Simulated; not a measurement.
**A ladder of methods for SiPH4 (SMILES [SiH2]P)**

SiPH4: 6 atoms, total charge 0, spin state doublet. As SMILES, `[SiH2]P`. Geometry: relaxed at GFN2-xTB. This is one conformer, not always the lowest.

Each level gives the electronic atomisation energy (eV). The values are calculated. Electronic energies at fixed atoms, without zero-point motion or spin-orbit coupling.

```
           level                    kind  program  value (eV)  less FCI/STO-3G  CPU time (all runs)
      UHF/STO-3G            Hartree–Fock  unnamed       16.07            -2.27               0.23 s
 U-revPBE/STO-3G                     GGA  unnamed       21.44            +3.10                  2 s
     UPBE/STO-3G                     GGA  unnamed       21.89            +3.55                2.1 s
 U-r2SCAN/STO-3G                meta-GGA  unnamed       21.53            +3.19                5.2 s
    UPBE0/STO-3G           global hybrid  unnamed       21.30            +2.96                  2 s
U-wB97M-V/STO-3G  range-separated hybrid  unnamed       22.17            +3.83                 17 s
  UB2PLYP/STO-3G           double hybrid  unnamed       20.27            +1.93                2.5 s
 UBCCD(T)/STO-3G   coupled cluster or CI  unnamed       18.33            -0.01               0.42 s
 UCCSD(T)/STO-3G   coupled cluster or CI  unnamed       18.33            -0.01               0.37 s
      FCI/STO-3G      exact in the basis  unnamed       18.34             0.00                3.4 s
```

FCI/STO-3G is exact within its basis and frozen core, so for wave-function methods in that basis the difference is their error; functionals converge differently with the basis, so for them it is only a difference. The values span 16.07 to 22.17 eV. All rows use very small basis sets, so even the best lies far from the true value. Times are those of the runs behind each value, whatever else they computed, on shared processors: orders of magnitude only.

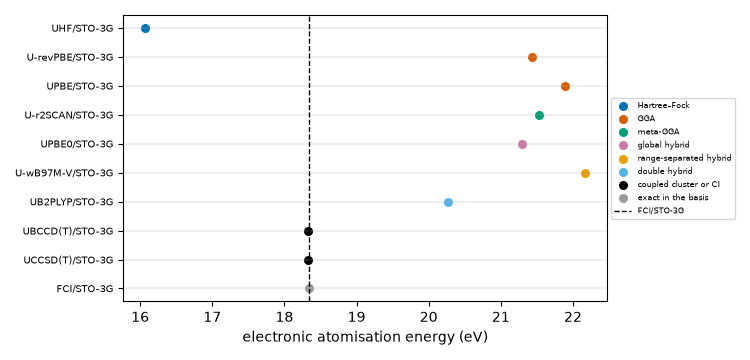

The values of the table, level by level.

Timing: 37 timed runs behind this took 0.04 to 13 s of wall time each (median 0.24 s), on one thread of AMD EPYC 9R14 (Zen 4). Launch command of the longest: `dft run in.yaml --threads 1 --pin off --max-ram 2610MiB --events-out events.jsonl --progress --plain --runs-dir runs`. The hosts were shared with other jobs. The program was a development build.
